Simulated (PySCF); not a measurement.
**C3H10NPSi: density, localisation and related maps**

```yaml
atoms:
  - { symbol: C, position_ang: [-1.5250, 0.1279, 1.1248] }
  - { symbol: P, position_ang: [-0.9415, 0.2251, -0.6220] }
  - { symbol: N, position_ang: [-1.8446, -0.1232, -1.8461] }
  - { symbol: C, position_ang: [0.5415, 1.2833, -0.6751] }
  - { symbol: C, position_ang: [0.7846, -0.2598, -0.7528] }
  - { symbol: Si, position_ang: [1.7963, -1.0971, 0.5958] }
  - { symbol: H, position_ang: [-1.9389, -0.8676, 1.2822] }
  - { symbol: H, position_ang: [-2.3177, 0.8630, 1.2673] }
  - { symbol: H, position_ang: [-0.7167, 0.3137, 1.8236] }
  - { symbol: H, position_ang: [-2.6970, 0.4188, -1.9039] }
  - { symbol: H, position_ang: [0.9116, 1.7806, 0.2109] }
  - { symbol: H, position_ang: [0.7368, 1.8361, -1.5858] }
  - { symbol: H, position_ang: [1.0104, -0.5971, -1.7603] }
  - { symbol: H, position_ang: [3.1947, -1.1047, 0.1658] }
  - { symbol: H, position_ang: [1.6960, -0.3349, 1.8462] }
  - { symbol: H, position_ang: [1.3020, -2.4552, 0.8179] }
```

Geometry: GFN2-xTB.

All numbers below come from PySCF, PBE0/pcSseg-1, SCF density, gas phase, non-relativistic.

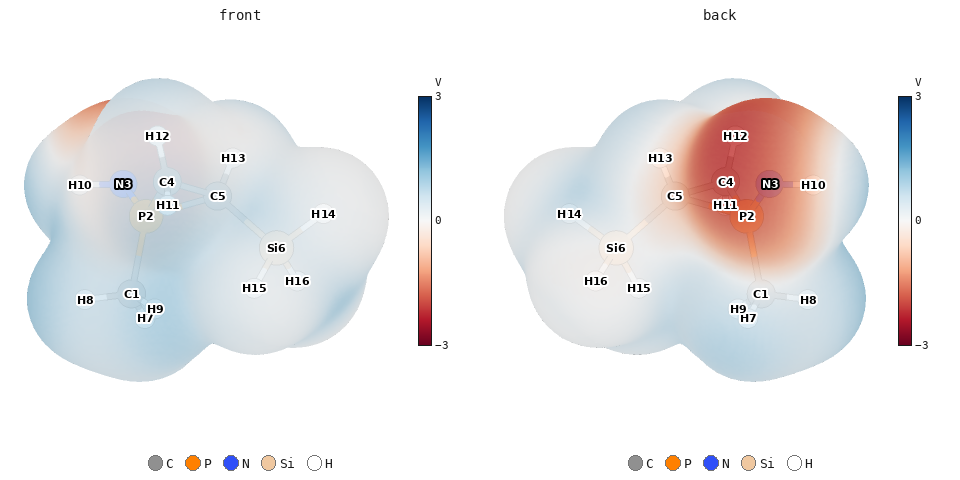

Figure 1. The molecular electrostatic potential painted on the density surface at 0.001 e/bohr³, seen from the front and from behind; the colour scale runs from red (negative) to blue (positive).

### Describe the electrostatic potential map.

The most negative region (about −2.0 V, or −46 kcal/mol for a unit charge) lies over N3, the most positive (about +0.9 V, or +21 kcal/mol for a unit charge) over P2 and H8. N3 is a likely acceptor of a hydrogen bond.

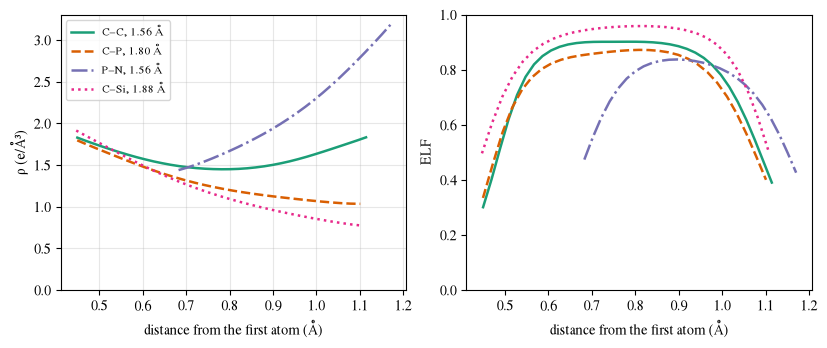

Figure 2. Electron density and electron localisation function along straight lines between neighbouring atoms. The curves leave out the atomic cores.

### What can be read from the curves?

C–C (1.56 Å): ρ at the midpoint is about 1.5 e/Å³; the ELF peaks at about 0.90 between the atoms, as expected for a covalent bond.
C–P (1.80 Å): the density is about 1.1 e/Å³ at the midpoint; the ELF peaks at about 0.85 between the atoms (localised, covalent bonding).
P–N (1.56 Å): ρ at the midpoint is about 1.6 e/Å³; the ELF peaks at about 0.85 between the atoms; a short, strongly polar bond.
C–Si (1.88 Å): ρ is about 0.91 e/Å³ halfway; the ELF peaks at about 0.95 between the atoms, as expected for a covalent bond.

The PBE0/pcSseg-1 NMR shielding run behind this (16 atoms in its input) took 27 s of wall time on one thread of Arm Neoverse V1, with a peak memory of 0.8 GiB. The host was shared, so the time is rough.
